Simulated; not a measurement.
# Layer-resolved density of states of three layers of Ga₂SSe

The density of states of three layers of Ga₂SSe, projected onto the atoms of each layer (PBE-D3(BJ), 18 × 18 k-points in the plane). Symbols along the top name the layers, the dashed line is the valence edge. The brightest or darkest 1 % of values share one colour.

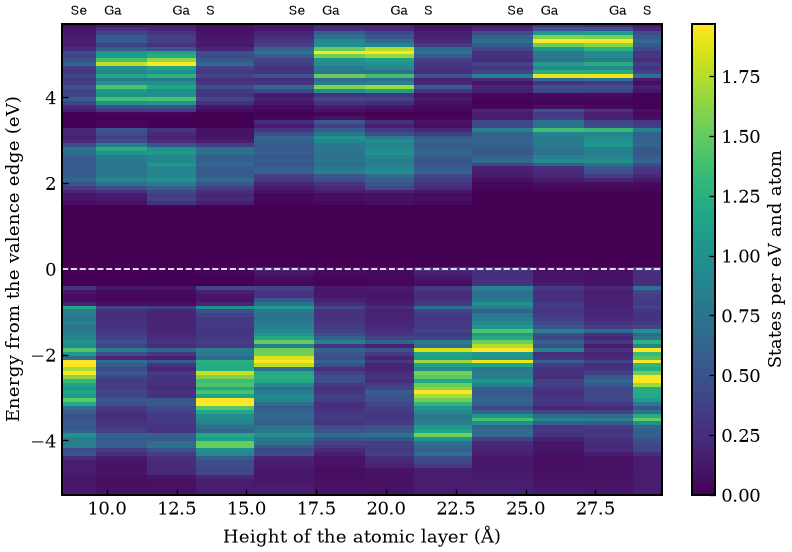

On this mesh of k-points the gap is 1.39 eV, and no layer has states in it. In the top 1 eV of the valence band the Se layer at 24.6 Å has the most states per atom (0.58 per eV), in the lowest 1 eV of the conduction band the Ga layer at 12.7 Å (0.55). The sheet is a model: the run doesn't tell whether it can be made.

Unless a measurement is named, the values are calculated.

Cost of the run (SCF, bands and DOS, PBE-D3(BJ), Ga2SeS, 12 atoms, k-mesh 18×18×1, cutoff 420 eV): 96 s of wall time on 4 threads of Intel Xeon Platinum 8488C (Sapphire Rapids), shared host.
